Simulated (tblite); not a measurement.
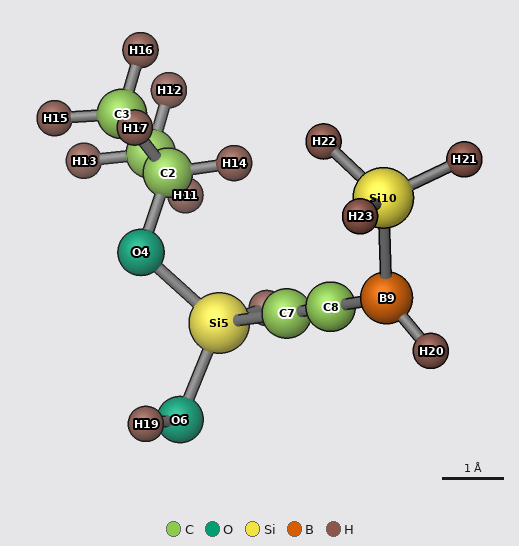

*The starting structure (ball-and-stick view, seen at a tilt; atoms are numbered from 1 in the order of the input).*

**Run report: C5H13BO2Si2, geometry relaxation (part 1 of 4)**

C5H13BO2Si2, computed with GFN2-xTB geometry optimisation, gas phase (tblite 0.8.0).

It belongs to a series of runs on one base structure; here: BH inserted into a C-Si bond.

Input
```
{"job": {"kind": "relax", "xc": "GFN2-xTB", "basis": "xTB"}, "charge": 0, "multiplicity": 1}
C     -3.021700     0.881900    -0.973600
C     -1.709700     0.722400    -0.231400
C     -1.499900     1.874100     0.757800
O     -1.723400    -0.479800     0.511000
Si    -0.987500    -1.784500    -0.365200
O     -1.408200    -3.282700     0.348800
C      0.818600    -1.577900    -0.348800
C      2.019500    -1.430000    -0.319500
B      3.537400    -1.239200    -0.292600
Si     4.261500     0.511500     0.116600
H     -3.161900     0.061700    -1.709700
H     -3.046100     1.845600    -1.523100
H     -3.889700     0.863400    -0.252700
H     -0.860400     0.781400    -0.957900
H     -2.331900     1.907900     1.506800
H     -1.493000     2.846500     0.220900
H     -0.541000     1.760900     1.291200
H     -1.454000    -1.783000    -1.767600
H     -1.124800    -3.187600     1.303200
H      4.258500    -2.142500    -0.510700
H      5.075600     0.982800    -1.017300
H      3.165900     1.463600     0.350600
H      5.111300     0.430400     1.328600
```

The first line tells a small driver script what to run in tblite; the rest is the geometry in Å.

Machine: 1 CPU thread, shared host.

Run as:
```bash
OMP_NUM_THREADS=1 python <driver script> task.json out
```

Log
```
step      E/eV     max force
  0    -820.58635    2.855
  1    -820.93256    1.546
  2    -820.98113    3.787
  3    -821.06095    1.214
  4    -821.09097    0.613
  5    -821.11674    0.358
  6    -821.13906    0.506
  7    -821.15205    0.439
  8    -821.16914    0.300
  9    -821.17910    0.285
 10    -821.18768    0.222
 11    -821.19544    0.225
 12    -821.20307    0.206
 13    -821.20921    0.198
 14    -821.21416    0.192
 15    -821.21849    0.187
 16    -821.22300    0.190
 17    -821.22808    0.245
 18    -821.23300    0.199
 19    -821.23672    0.104
 20    -821.23934    0.103
 21    -821.24142    0.104
 22    -821.24338    0.104
 23    -821.24550    0.103
 24    -821.24756    0.105
 25    -821.24932    0.109
 26    -821.25099    0.110
 27    -821.25302    0.103
 28    -821.25551    0.114
 29    -821.25797    0.105
 30    -821.25986    0.088
 31    -821.26141    0.096
 32    -821.26338    0.115
 33    -821.26642    0.122
 34    -821.26995    0.134
 35    -821.27242    0.092
 36    -821.27352    0.077
 37    -821.27403    0.149
 38    -821.27487    0.073
 39    -821.27615    0.104
 40    -821.27743    0.128
 41    -821.27836    0.088
 42    -821.27936    0.056
 43    -821.28058    0.058
 44    -821.28181    0.062
 45    -821.28268    0.061
 46    -821.28328    0.077
 47    -821.28374    0.119
 48    -821.28441    0.041
 49    -821.28509    0.069
 50    -821.28542    0.064
 51    -821.28573    0.039
 52    -821.28594    0.028
 53    -821.28611    0.023
 54    -821.28625    0.024
 55    -821.28639    0.028
 56    -821.28651    0.025
 57    -821.28661    0.021
 58    -821.28671    0.020
 59    -821.28680    0.028
 60    -821.28689    0.034
 61    -821.28700    0.033
 62    -821.28714    0.025
 63    -821.28733    0.023
 64    -821.28751    0.027
 65    -821.28766    0.029
 66    -821.28780    0.024
 67    -821.28793    0.024
 68    -821.28808    0.029
 69    -821.28823    0.030
 70    -821.28838    0.026
 71    -821.28851    0.022
 72    -821.28866    0.029
 73    -821.28882    0.026
 74    -821.28901    0.032
 75    -821.28916    0.038
 76    -821.28930    0.036
 77    -821.28946    0.029
 78    -821.28964    0.028
 79    -821.28979    0.022
 80    -821.28991    0.023
 81    -821.29002    0.023
 82    -821.29013    0.039
 83    -821.29024    0.017
 84    -821.29033    0.018
 85    -821.29038    0.016
 86    -821.29045    0.018
 87    -821.29054    0.020
 88    -821.29062    0.017
 89    -821.29070    0.021
 90    -821.29076    0.020
 91    -821.29081    0.017
 92    -821.29085    0.014
 93    -821.29087    0.012
 94    -821.29090    0.010
 95    -821.29093    0.010
```

Trajectory as extended XYZ (Å, eV, eV/Å), 36 of the 96 frames kept, from step=0 to step=95
```
23
Properties=species:S:1:pos:R:3:forces:R:3 step=0 energy=-820.58635
C    -3.0217    0.8819   -0.9736   -1.0780   0.1290  -0.3040
C    -1.7097    0.7224   -0.2314    0.1650   0.7360   0.4960
C    -1.4999    1.8741    0.7578   -0.3350   0.6400   0.4230
O    -1.7234   -0.4798    0.5110    1.2200  -1.5840  -1.7180
Si   -0.9875   -1.7845   -0.3652   -2.2280  -0.4830   1.0480
O    -1.4082   -3.2827    0.3488    1.1130   2.4120   1.0450
C     0.8186   -1.5779   -0.3488    0.2830   0.0770   0.1030
C     2.0195   -1.4300   -0.3195    1.7630   0.0220  -0.0470
B     3.5374   -1.2392   -0.2926   -1.0390  -0.5260  -0.0940
Si    4.2615    0.5115    0.1166   -0.0020   0.0320   0.1140
H    -3.1619    0.0617   -1.7097    0.0700   0.5100   0.5350
H    -3.0461    1.8456   -1.5231    0.0210  -0.5810   0.3600
H    -3.8897    0.8634   -0.2527    0.9450  -0.0260  -0.7260
H    -0.8604    0.7814   -0.9579   -0.4340  -0.3260   0.3470
H    -2.3319    1.9079    1.5068    0.7400  -0.1310  -0.6060
H    -1.4930    2.8465    0.2209    0.0320  -0.6370   0.3150
H    -0.5410    1.7609    1.2912   -0.4920  -0.0010  -0.2370
H    -1.4540   -1.7830   -1.7676    0.0360  -0.1950   0.4160
H    -1.1248   -3.1876    1.3032   -0.6960  -0.6030  -1.4760
H     4.2585   -2.1425   -0.5107   -0.2310  -0.0470  -0.0120
H     5.0756    0.9828   -1.0173    0.0320   0.1600   0.1200
H     3.1659    1.4636    0.3506    0.1830   0.2200   0.0580
H     5.1113    0.4304    1.3286   -0.0670   0.2010  -0.1590
23
Properties=species:S:1:pos:R:3:forces:R:3 step=3 energy=-821.06095
C    -3.0385    0.8860   -0.9766    0.3200   0.0160   0.1050
C    -1.7130    0.7415   -0.2190   -0.0230  -0.1420  -0.1070
C    -1.5060    1.8853    0.7698   -0.0160  -0.2360  -0.1310
O    -1.6816   -0.5233    0.4413   -0.1470   0.5300  -0.1570
Si   -1.0370   -1.7897   -0.3415    0.8150   0.4170  -0.7090
O    -1.3813   -3.1949    0.3593   -0.1560  -0.0080   0.4050
C     0.8288   -1.5749   -0.3443    0.7490   0.0920   0.0300
C     2.0498   -1.4373   -0.3235   -1.1720  -0.3060  -0.0860
B     3.5178   -1.2553   -0.2953    0.2310   0.0120   0.0090
Si    4.2577    0.5067    0.1185   -0.1070  -0.1140  -0.0570
H    -3.1602    0.0778   -1.6914    0.0220  -0.0380   0.0310
H    -3.0473    1.8283   -1.5122   -0.0340   0.0940  -0.0320
H    -3.8622    0.8621   -0.2751   -0.1220  -0.0140   0.0880
H    -0.8803    0.7695   -0.9422   -0.1410   0.0140   0.0540
H    -2.3104    1.9037    1.4912   -0.1210  -0.0100   0.1880
H    -1.4920    2.8274    0.2304    0.0030   0.0150  -0.0170
H    -0.5599    1.7616    1.2838    0.0580  -0.0260   0.0890
H    -1.4539   -1.7962   -1.7464   -0.0640  -0.2930   0.1550
H    -1.1433   -3.2135    1.2846   -0.1540  -0.2960   0.0500
H     4.2465   -2.1460   -0.5116   -0.0990  -0.1740  -0.0420
H     5.0769    0.9910   -1.0102   -0.0010   0.1160   0.1400
H     3.1756    1.4758    0.3539    0.1690   0.1830   0.0530
H     5.1090    0.4411    1.3220   -0.0090   0.1680  -0.0610
23
Properties=species:S:1:pos:R:3:forces:R:3 step=5 energy=-821.11674
C    -3.0303    0.8875   -0.9735   -0.1330   0.0560  -0.0360
C    -1.7141    0.7398   -0.2220    0.0120   0.1030  -0.0430
C    -1.5074    1.8785    0.7673   -0.0260   0.0200   0.0820
O    -1.6815   -0.5118    0.4276    0.0340  -0.1150  -0.0900
Si   -1.0123   -1.7769   -0.3603    0.0520   0.0040   0.1280
O    -1.3851   -3.1811    0.3677   -0.0460   0.3550   0.0110
C     0.8307   -1.5742   -0.3434    0.1610   0.0360  -0.0260
C     2.0413   -1.4462   -0.3267    0.1640  -0.1080  -0.0410
B     3.5197   -1.2575   -0.2954   -0.0850  -0.1070  -0.0170
Si    4.2532    0.5023    0.1167   -0.0500   0.0000  -0.0100
H    -3.1589    0.0780   -1.6882    0.0440  -0.0090   0.0410
H    -3.0486    1.8301   -1.5121   -0.0090   0.0500  -0.0010
H    -3.8633    0.8615   -0.2744    0.0210  -0.0030   0.0160
H    -0.8868    0.7694   -0.9398    0.0510   0.0860  -0.1340
H    -2.3124    1.9026    1.4964   -0.0050  -0.0420   0.0440
H    -1.4918    2.8256    0.2309   -0.0070  -0.0550   0.0190
H    -0.5600    1.7605    1.2863   -0.0080  -0.0480   0.0320
H    -1.4570   -1.8097   -1.7401   -0.0990  -0.2740  -0.1150
H    -1.1500   -3.2278    1.2905   -0.1110  -0.1770   0.0830
H     4.2411   -2.1537   -0.5134   -0.0840  -0.1510  -0.0350
H     5.0770    0.9966   -1.0038   -0.0040   0.0950   0.1140
H     3.1836    1.4845    0.3564    0.1470   0.1480   0.0420
H     5.1084    0.4491    1.3188   -0.0190   0.1370  -0.0620
23
Properties=species:S:1:pos:R:3:forces:R:3 step=8 energy=-821.16914
C    -3.0352    0.8973   -0.9744   -0.0150   0.0180  -0.0210
C    -1.7146    0.7511   -0.2311    0.0320   0.0290  -0.0370
C    -1.5111    1.8730    0.7762    0.0280   0.0230   0.0110
O    -1.6749   -0.5084    0.3935   -0.0230   0.0840   0.0910
Si   -0.9838   -1.7601   -0.3735   -0.2350  -0.0920   0.0190
O    -1.3969   -3.1181    0.3890   -0.1360  -0.2500   0.0940
C     0.8492   -1.5685   -0.3470   -0.0830  -0.0010  -0.0890
C     2.0588   -1.4731   -0.3368    0.1500   0.0120  -0.0010
B     3.5228   -1.2756   -0.2983    0.2470  -0.0020  -0.0110
Si    4.2405    0.4957    0.1134    0.0360   0.0480   0.0180
H    -3.1517    0.0785   -1.6783   -0.0080   0.0070  -0.0450
H    -3.0535    1.8391   -1.5123   -0.0610   0.0480  -0.0310
H    -3.8617    0.8608   -0.2714   -0.0320   0.0330   0.0430
H    -0.8905    0.7839   -0.9547    0.0250   0.1860  -0.1020
H    -2.3143    1.8940    1.5078   -0.0090  -0.0540  -0.0050
H    -1.4930    2.8158    0.2363   -0.0150   0.0610   0.0650
H    -0.5636    1.7517    1.2936    0.0050  -0.0500   0.0310
H    -1.4726   -1.8700   -1.7420    0.0280  -0.1990  -0.0040
H    -1.1771   -3.2712    1.3040   -0.0490   0.0640  -0.0340
H     4.2219   -2.1855   -0.5208    0.0690  -0.1180  -0.0240
H     5.0769    1.0184   -0.9796    0.0100   0.0480   0.0000
H     3.2149    1.5186    0.3661    0.0320   0.0620   0.0150
H     5.1048    0.4797    1.3059    0.0050   0.0430   0.0160
23
Properties=species:S:1:pos:R:3:forces:R:3 step=11 energy=-821.19544
C    -3.0413    0.9052   -0.9776    0.0680   0.0130   0.0280
C    -1.7109    0.7624   -0.2414   -0.0250   0.0350  -0.0100
C    -1.5103    1.8733    0.7820   -0.0020  -0.0160  -0.0400
O    -1.6739   -0.4980    0.3885    0.1250   0.0150  -0.1860
Si   -0.9941   -1.7668   -0.3717    0.0840  -0.0700   0.0160
O    -1.4232   -3.1180    0.4037   -0.0690  -0.0800  -0.0690
C     0.8593   -1.5657   -0.3610    0.0220  -0.0580  -0.0330
C     2.0755   -1.4848   -0.3422   -0.2170   0.0480  -0.0100
B     3.5485   -1.2867   -0.3016   -0.0900  -0.0350  -0.0200
Si    4.2400    0.5000    0.1140    0.0610   0.0070   0.0000
H    -3.1495    0.0803   -1.6794   -0.0450   0.0920   0.0000
H    -3.0645    1.8497   -1.5164   -0.0730  -0.0480   0.0110
H    -3.8642    0.8652   -0.2650    0.0600   0.0290  -0.0610
H    -0.8885    0.8164   -0.9764   -0.1140   0.0460   0.0860
H    -2.3166    1.8821    1.5128    0.0310  -0.0460  -0.0480
H    -1.4953    2.8201    0.2487    0.0110   0.0730   0.1130
H    -0.5640    1.7404    1.3015   -0.0300  -0.0090  -0.0090
H    -1.4777   -1.9279   -1.7456    0.0570  -0.1100   0.1600
H    -1.1957   -3.2834    1.3126   -0.0180   0.0720   0.0520
H     4.2237   -2.2171   -0.5277    0.1100   0.0110   0.0090
H     5.0785    1.0362   -0.9681    0.0290   0.0390  -0.0560
H     3.2348    1.5432    0.3728   -0.0140  -0.0160  -0.0060
H     5.1044    0.5009    1.3029    0.0380   0.0090   0.0730
23
Properties=species:S:1:pos:R:3:forces:R:3 step=14 energy=-821.21416
C    -3.0400    0.9133   -0.9782   -0.0750   0.0240  -0.0340
C    -1.7104    0.7757   -0.2504    0.0200   0.0010  -0.0290
C    -1.5097    1.8735    0.7828   -0.0190   0.0180   0.0460
O    -1.6559   -0.4902    0.3623    0.0400  -0.0610  -0.0190
Si   -0.9946   -1.7840   -0.3673    0.1040  -0.0430   0.0040
O    -1.4499   -3.1298    0.4102    0.0570   0.0900   0.0280
C     0.8590   -1.5744   -0.3756   -0.0050  -0.1030   0.0410
C     2.0740   -1.4852   -0.3478    0.0600   0.0100  -0.0350
B     3.5560   -1.2982   -0.3068   -0.1200   0.0480  -0.0010
Si    4.2485    0.5033    0.1145    0.0210  -0.0520  -0.0130
H    -3.1541    0.0936   -1.6816   -0.0190  -0.0030  -0.0310
H    -3.0826    1.8529   -1.5187   -0.0050   0.0630  -0.0180
H    -3.8592    0.8724   -0.2667   -0.0320  -0.0020   0.0430
H    -0.8990    0.8484   -0.9844    0.0800   0.0120  -0.0800
H    -2.3153    1.8662    1.5103   -0.0500  -0.0250   0.0360
H    -1.4954    2.8339    0.2745    0.0160   0.0310   0.0650
H    -0.5680    1.7304    1.3058    0.0210  -0.0050  -0.0120
H    -1.4734   -1.9874   -1.7277   -0.0100  -0.0830  -0.0110
H    -1.2139   -3.2806    1.3212   -0.0540   0.0390   0.0020
H     4.2388   -2.2352   -0.5304   -0.0480   0.1790   0.0500
H     5.0837    1.0541   -0.9678    0.0010  -0.0130  -0.0120
H     3.2475    1.5569    0.3762    0.0110  -0.1030  -0.0270
H     5.1091    0.5171    1.3107    0.0070  -0.0200   0.0090
23
Properties=species:S:1:pos:R:3:forces:R:3 step=16 energy=-821.22300
C    -3.0435    0.9197   -0.9803   -0.0290   0.0080  -0.0150
C    -1.7091    0.7825   -0.2578    0.0360  -0.0050  -0.0470
C    -1.5113    1.8736    0.7864   -0.0070  -0.0250   0.0250
O    -1.6418   -0.4901    0.3422   -0.0240   0.0410   0.0380
Si   -0.9827   -1.7940   -0.3677   -0.1150   0.0350  -0.0650
O    -1.4585   -3.1245    0.4164    0.0430   0.0050   0.0580
C     0.8611   -1.5878   -0.3789    0.0080  -0.0940   0.0390
C     2.0732   -1.4860   -0.3543    0.1110  -0.0170  -0.0310
B     3.5494   -1.3000   -0.3095    0.1050   0.1570   0.0230
Si    4.2542    0.4997    0.1134    0.0200  -0.0070   0.0050
H    -3.1583    0.1010   -1.6844   -0.0200  -0.0180  -0.0350
H    -3.0927    1.8592   -1.5208    0.0120   0.0620  -0.0010
H    -3.8585    0.8758   -0.2649   -0.0440  -0.0060   0.0480
H    -0.8999    0.8648   -0.9933    0.0750   0.0240  -0.0860
H    -2.3185    1.8558    1.5123   -0.0360  -0.0190   0.0380
H    -1.4940    2.8430    0.2939   -0.0080  -0.0150   0.0410
H    -0.5690    1.7250    1.3069    0.0130  -0.0110   0.0050
H    -1.4721   -2.0264   -1.7170   -0.0090  -0.0620  -0.0800
H    -1.2288   -3.2780    1.3273   -0.0400   0.0280   0.0600
H     4.2417   -2.2295   -0.5277   -0.0570   0.1270   0.0360
H     5.0865    1.0628   -0.9679   -0.0140  -0.0550   0.0140
H     3.2558    1.5559    0.3759   -0.0030  -0.1050  -0.0270
H     5.1121    0.5245    1.3151   -0.0170  -0.0480  -0.0430
23
Properties=species:S:1:pos:R:3:forces:R:3 step=19 energy=-821.23672
C    -3.0516    0.9304   -0.9854    0.0690   0.0010   0.0200
C    -1.7032    0.7942   -0.2754   -0.0200   0.0340  -0.0080
C    -1.5145    1.8704    0.7938    0.0110  -0.0490  -0.0320
O    -1.6229   -0.4841    0.3163   -0.0300   0.0700  -0.0600
Si   -0.9797   -1.8078   -0.3738   -0.0610   0.0450  -0.0460
O    -1.4667   -3.1217    0.4309    0.0160   0.0030   0.0480
C     0.8690   -1.6230   -0.3794    0.0360  -0.0330   0.0010
C     2.0789   -1.4865   -0.3679   -0.0510   0.0000   0.0090
B     3.5500   -1.2810   -0.3109    0.0590   0.0440   0.0030
Si    4.2681    0.4966    0.1129    0.0140   0.0980   0.0180
H    -3.1690    0.1125   -1.6937   -0.0200   0.0450   0.0220
H    -3.1072    1.8750   -1.5226    0.0100  -0.0330   0.0580
H    -3.8608    0.8808   -0.2580    0.0620  -0.0030  -0.0490
H    -0.8935    0.8937   -1.0164   -0.0720   0.0010   0.0390
H    -2.3264    1.8359    1.5181    0.0550  -0.0420  -0.0280
H    -1.4936    2.8554    0.3309   -0.0430  -0.0690  -0.0040
H    -0.5695    1.7148    1.3095   -0.0340  -0.0320   0.0250
H    -1.4703   -2.0934   -1.7126   -0.0080   0.0040  -0.0820
H    -1.2559   -3.2645    1.3472   -0.0240   0.0360   0.0950
H     4.2436   -2.2026   -0.5182    0.0550  -0.0410  -0.0090
H     5.0902    1.0672   -0.9690    0.0310  -0.0490  -0.0070
H     3.2642    1.5383    0.3711   -0.0800   0.0230   0.0070
H     5.1160    0.5265    1.3181    0.0250  -0.0540  -0.0210
```

Run time: the GFN2-xTB geometry optimisation behind this (23 atoms in its input) took 1.8 s of wall time on one thread of Arm Neoverse N1, with a peak memory of 0.18 GiB. The machine was shared with other jobs, which can slow a run.
